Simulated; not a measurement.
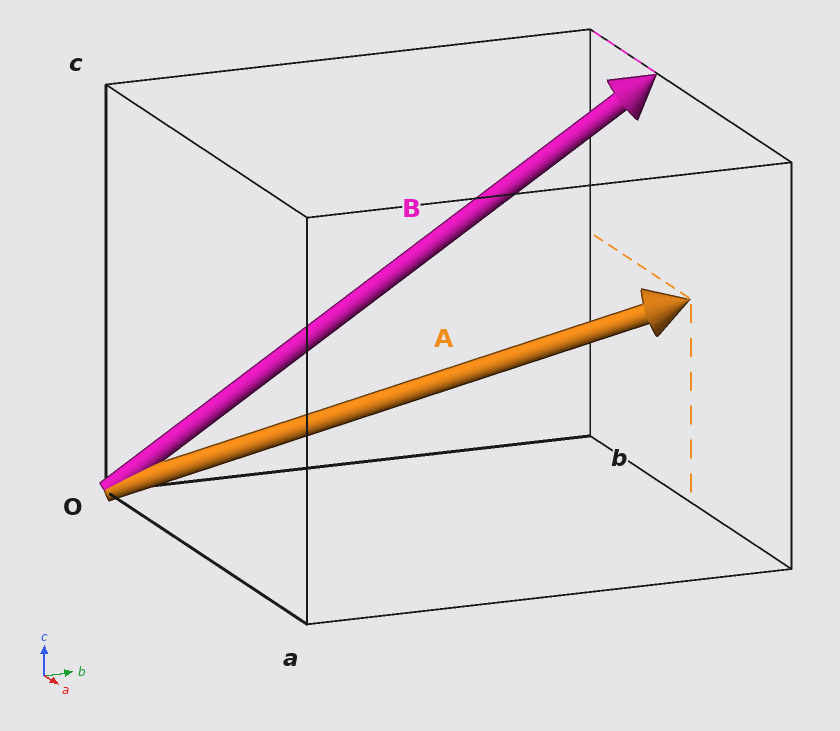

Each arrow starts at a corner of the unit cell and ends on its surface; where a tip isn't a corner, dashed lines run from it parallel to the axes. Crystal: Pa, the input geometry of an electronic-structure calculation (not necessarily at equilibrium). Geometry calculated from the standardised cell; symmetry tolerance 0.002 Å.

a = 3.930 Å, b = 3.930 Å, c = 3.168 Å, α = 90.00°, β = 90.00°, γ = 90.00°.

> Which lattice directions are drawn?

Arrow A runs from (0, 0, 0) to (1/2, 1, 1/2), so [1 2 1]; Arrow B runs from (0, 0, 0) to (1/3, 1, 1), so [1 3 3].

> How long is the vector ua + vb + wc in each case, and what angles do the directions make?

A 9.341 Å; B 15.644 Å. A–B: 19.0°.

The calculation behind this needed 32 s (wall time) on one thread (processor not recorded). The program was a development build.
